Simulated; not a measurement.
**B2FH3O: vertical spin-state energies in Python**

Wanted for B2FH3O: vertical spin-state energies. SMILES: BOBF.

Program: an electronic-structure code, driven from Python. Level of theory: PBE0+D3(BJ)/6-31G. These are calculated values, not measurements.

## 1. Starting point

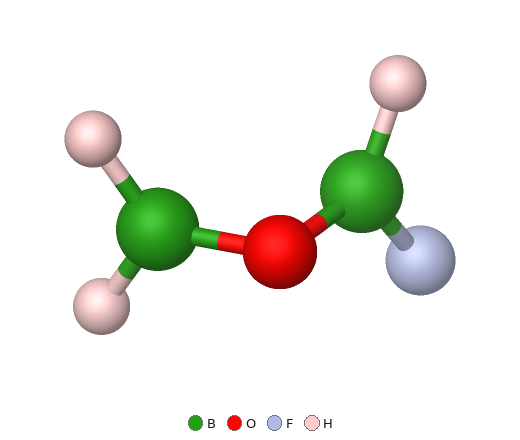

The structure that the script starts from, seen from a chosen angle (boron green, oxygen red, fluorine light blue, hydrogen pink).

No structure file is read: the coordinates are typed or built in the script.

## 2. Script

spin.py

```python
# -*- coding: utf-8 -*-
"""Gap between spin states of B2FH3O at one geometry."""

import warnings

import dft as az


def main():
    warnings.simplefilter("ignore", az.DeckWarning)

    geometry = (
        az.Crystal.molecule()
        .atom("B", [-0.6, 0.9392, -0.0803])
        .atom("O", [0.4156, 0.4223, 0.7357])
        .atom("B", [0.6852, -0.8814, 0.1403])
        .atom("F", [0.132, -2.0563, 0.6523])
        .atom("H", [-0.3814, 1.6656, -1.0336])
        .atom("H", [-1.7804, 0.827, 0.2015])
        .atom("H", [1.5903, -0.9844, -0.6617])
    )

    calc = (
        geometry.calculation()
        .basis(gaussian="6-31G")
        .functional("PBE0", dispersion="d3bj")
        .accuracy("medium")
    )
    found = {}
    for unpaired in [0, 2, 4]:
        r = calc.spin("collinear", total=unpaired).run(threads=1).report
        s = unpaired / 2
        found[unpaired] = r["free_energy_ev"]
        print(f"2S+1 = {unpaired + 1}: E = {found[unpaired]:.5f} eV, <S^2> = {abs(r['mean_field']['state']['spin_squared']):.3f} (pure state {s * (s + 1):.2f})")
    lowest = min(found, key=found.get)
    for unpaired, e in found.items():
        print(f"multiplicity {unpaired + 1}: {23.060548 * (e - found[lowest]):.1f} kcal/mol above the lowest")


if __name__ == "__main__":
    main()
```

## 3. Running it

Run with:

```bash
$ python spin.py
```

The log of the run:

```text
2S+1 = 1: E = -6158.79418 eV, <S^2> = 0.000 (pure state 0.00)
2S+1 = 3: E = -6155.21667 eV, <S^2> = 2.005 (pure state 2.00)
2S+1 = 5: E = -6147.45819 eV, <S^2> = 6.008 (pure state 6.00)
multiplicity 1: 0.0 kcal/mol above the lowest
multiplicity 3: 82.5 kcal/mol above the lowest
multiplicity 5: 261.4 kcal/mol above the lowest
```

Wall time 7.1 s (1 thread of Arm Neoverse V1, shared host); peak memory 0.17 GiB.

## 4. The engine's runs

From the records of these 3 runs:

```
run  2S+1  energy from run 1 (eV)  <S²>  SCF cycles  CPU time (s)
  1     1                  0.0000  0.00          16           1.7
  2     3                  3.5775  2.01          21           2.1
  3     5                 11.3360  6.01          36           2.9
```

## 5. Summary of results

| quantity | value |
| --- | --- |
| runs compared | 3 |
| lowest | run 1 (2S+1 = 1) |
| next above it by | 3.578 eV |

**Reading.** In order: multiplicity 1 (+0.00 eV), multiplicity 3 (+3.58 eV) and multiplicity 5 (+11.34 eV), all at the one geometry. The geometry is a force-field or estimated start, not a minimum of this method, and the basis set is short of its limit. All parts are taken at fixed geometry, without zero-point energy.
